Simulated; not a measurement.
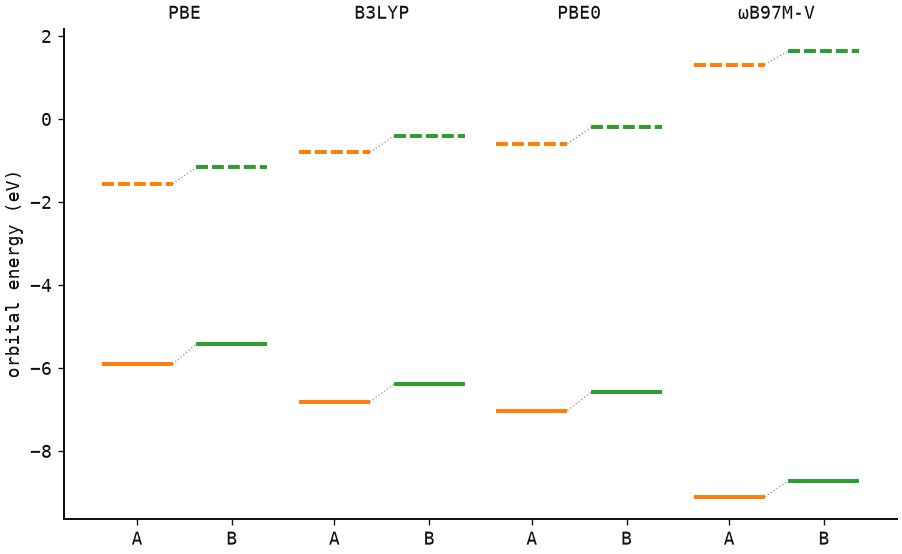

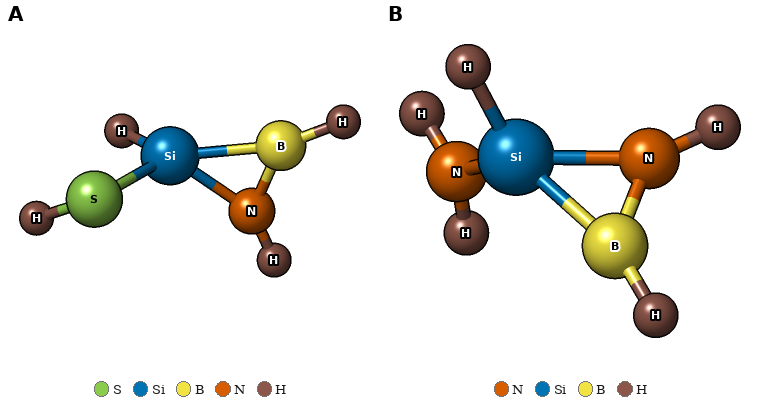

One change: A, BSiNH₄S (SMILES S[Si@H]1BN1), becomes B, BSiN₂H₅ (SMILES N[Si@H]1BN1). SH on Si is replaced by NH₂. HOMO (solid) and LUMO (dashed) computed in def2-TZVPP at PBE0-D4/def2-TZVP geometries, both minima by their frequencies, gas phase. Empty levels above zero depend strongly on the basis.

Q: What does the change do to HOMO and LUMO?

A: PBE: the HOMO rises by 0.49 eV, the LUMO rises by 0.39 eV, and the separation goes from 4.35 to 4.26 eV. B3LYP: the HOMO rises by 0.42 eV, the LUMO rises by 0.39 eV, and the separation goes from 6.02 to 5.98 eV. PBE0: the HOMO rises by 0.44 eV, the LUMO rises by 0.39 eV, and the separation goes from 6.43 to 6.38 eV. ωB97M-V: the HOMO rises by 0.39 eV, the LUMO rises by 0.33 eV, and the separation goes from 10.42 to 10.36 eV.

Q: Do the functionals agree on the effect?

A: They agree on the direction for both levels; the HOMO shift lies between 0.39 and 0.49 eV and the LUMO shift between 0.33 and 0.39 eV, while the separations themselves differ by up to 6.1 eV between functionals.
